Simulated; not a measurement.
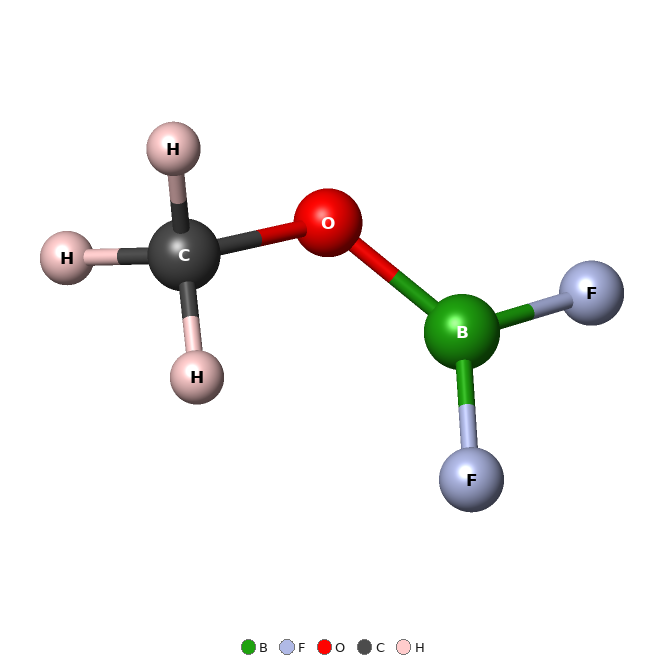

Harmonic vibrations computed with RKS PBE0-D4/def2-TZVP at a stationary point of the same level.

Question: Is this a minimum or a saddle point?

Answer: A minimum: no imaginary frequency, and the lowest mode lies at 56 cm⁻¹.

Question: List the wavenumbers.

Answer: 18 modes: 56, 160, 240, 449, 530, 681, 825, 1125, 1191, 1206, 1421, 1453, 1495, 1504, 1552, 3058, 3140, 3143 cm⁻¹.

Timing: the PBE0-D4/def2-TZVP vibrational analysis behind this (8 atoms in its input) took 34 s of wall time on 8 threads of Arm Neoverse V1. The host was shared, and the program was a development build.
